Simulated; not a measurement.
# C2H3O (vinyloxy radical) at UCCSD/aug-cc-pVDZ

What is the vertical electron affinity of C2H3O (vinyloxy radical) at UCCSD/aug-cc-pVDZ? 

The results are computed with an electronic-structure code.

33 further runs of the same task are left out: 33 set aside as unsound or not needed. Runs told in other sessions of the task aren't counted.

## 1. The structure to begin with

The species is C2H3O (6 atoms), meant as a doublet with charge 0. As SMILES, `C=C[O]`. Geometry: relaxed at PBE0-D4/def2-TZVP.

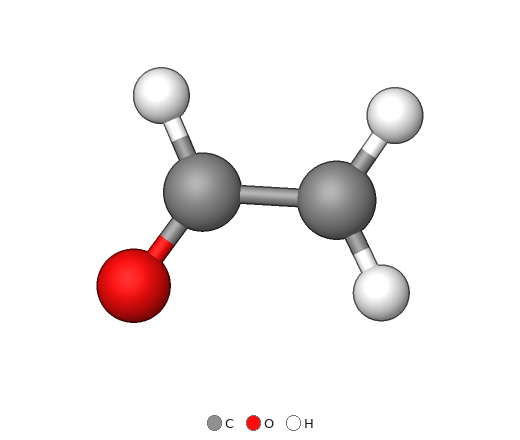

Viewed from a chosen angle; carbon grey, oxygen red, hydrogen white.

## 2. The energy at UCCSD/aug-cc-pVDZ

Contents of run.yaml:

```yaml
crystal:
  periodic: [false, false, false]
  atoms:
    - {symbol: C, position_ang: [-0.535600, 0.055800, -0.481000]}
    - {symbol: C, position_ang: [0.531200, -0.055700, 0.450000]}
    - {symbol: O, position_ang: [0.984900, -1.132800, 0.821000]}
    - {symbol: H, position_ang: [-0.977900, -0.844800, -0.889800]}
    - {symbol: H, position_ang: [-0.912600, 1.024000, -0.787600]}
    - {symbol: H, position_ang: [0.952100, 0.889600, 0.841100]}
basis:
  gaussian: {orbitals: aug-cc-pVDZ}
correlation: {method: ccsd, frozen_orbitals: {C: 1, H: 0, O: 1}}
accuracy: high
scf: {omitted_lower_state_checks: [cluster_reference, increment]}
magnetization: {spin_polarized: true, initial_magnetization: 1}
```

Launch:

```bash
dft run run.yaml --threads 1 --pin off --max-ram 2610MiB --events-out events.jsonl --progress --plain --runs-dir runs
```

The log of the run, cut to the lines that bear on the results:

```text
Warning: RAYON_NUM_THREADS=1 ignored (pool sized by the plan → 1); use --threads N
Functional definition: HF
  name "HF"
[...]
1866 factors; integrals over basis functions are off by at most 2.9e-9 eV
[...]
mean field -4144.91698451 eV, -152.3228896550 hartree, gradient 2.4e-8 eV, S^2 0.911125; 0 other end points of the search recorded, 0 dependent functions left out
3 core orbitals not correlated: weight in the atoms' cores, before any rotation towards them, 1.000 or more for the frozen orbitals, at most 0.000 for the correlated occupied ones
reference -4144.91698451 eV, -152.3228896550 hartree; 9, 8 occupied and 84, 85 virtual orbitals, 1866 factors
second order -11.60770736 eV of doubles, -0.00000000 eV of singles
cycle   1  -12.06681743 eV  change   -4.6e-1 eV  update   9.8e-2
[...]
cycle  32  -12.67753598 eV  change  -6.0e-10 eV  update  2.1e-10
Total energy: -4157.59452049 eV, -152.7887805091 hartree
Checks for a lower state left out: cluster_reference, increment
```

Wall time 59 s (1 thread of Arm Neoverse V2, shared host); peak memory 1.3 GiB.

## 3. The singlet anion, same level

Contents of job.yaml:

```yaml
crystal:
  periodic: [false, false, false]
  atoms:
    - symbol: C
      position_ang: [-0.535600, 0.055800, -0.481000]
    - symbol: C
      position_ang: [0.531200, -0.055700, 0.450000]
    - symbol: O
      position_ang: [0.984900, -1.132800, 0.821000]
    - symbol: H
      position_ang: [-0.977900, -0.844800, -0.889800]
    - symbol: H
      position_ang: [-0.912600, 1.024000, -0.787600]
    - symbol: H
      position_ang: [0.952100, 0.889600, 0.841100]
basis:
  gaussian:
    orbitals: aug-cc-pVDZ
total_charge: -1
magnetization:
  spin_polarized: false
correlation:
  method: ccsd
  frozen_orbitals: {C: 1, H: 0, O: 1}
accuracy: high
scf:
  omitted_lower_state_checks: [cluster_reference, increment]
```

Launch:

```bash
dft run job.yaml --threads 1 --pin off --max-ram 2610MiB --events-out events.jsonl --progress --plain --runs-dir runs
```

The log of the run, cut to the lines that bear on the results:

```text
Warning: RAYON_NUM_THREADS=1 ignored (pool sized by the plan → 1); use --threads N
[... 2 set-up lines as earlier in the session ...]
[...]
1866 factors; integrals over basis functions are off by at most 2.9e-9 eV
[...]
mean field -4144.98928368 eV, -152.3255466005 hartree, gradient 1.8e-8 eV, S^2 0.000000; 0 other end points of the search recorded, 0 dependent functions left out
3 core orbitals not correlated: weight in the atoms' cores, before any rotation towards them, 1.000 or more for the frozen orbitals, at most 0.000 for the correlated occupied ones
reference -4144.98928368 eV, -152.3255466005 hartree; 9, 9 occupied and 84, 84 virtual orbitals, 1866 factors
second order -13.48092243 eV of doubles, -0.00000000 eV of singles
cycle   1  -13.47835566 eV  change    2.6e-3 eV  update   1.1e-1
[...]
cycle  27  -13.96416631 eV  change  -2.3e-12 eV  update   1.0e-9
Total energy: -4158.95344999 eV, -152.8387202473 hartree
Checks for a lower state left out: cluster_reference, increment
```

Run time: 17 s. Hardware: 1 thread of Arm Neoverse V2, shared host; peak memory 0.71 GiB.

## 4. Summary of results

Level: UCCSD/aug-cc-pVDZ, 3 core orbitals frozen.

```
                                                  quantity          value
                               doublet C2H3O: total energy  -152.78878 Eh
doublet C2H3O: correlation energy (3 core orbitals frozen)     -465.9 mEh
          doublet C2H3O: ⟨S²⟩ of the reference determinant          0.911
                              doublet C2H3O: T1 diagnostic          0.032
                               singlet anion: total energy  -152.83872 Eh
singlet anion: correlation energy (3 core orbitals frozen)     -513.2 mEh
                              singlet anion: T1 diagnostic          0.019
         vertical electron affinity (to the singlet anion)       1.359 eV
```

**Reading.** At fixed nuclei the extra electron is bound by 1.36 eV (31 kcal/mol). ⟨S²⟩ (doublet C2H3O) is 0.91 where a pure doublet has 0.75: the reference is spin-contaminated.
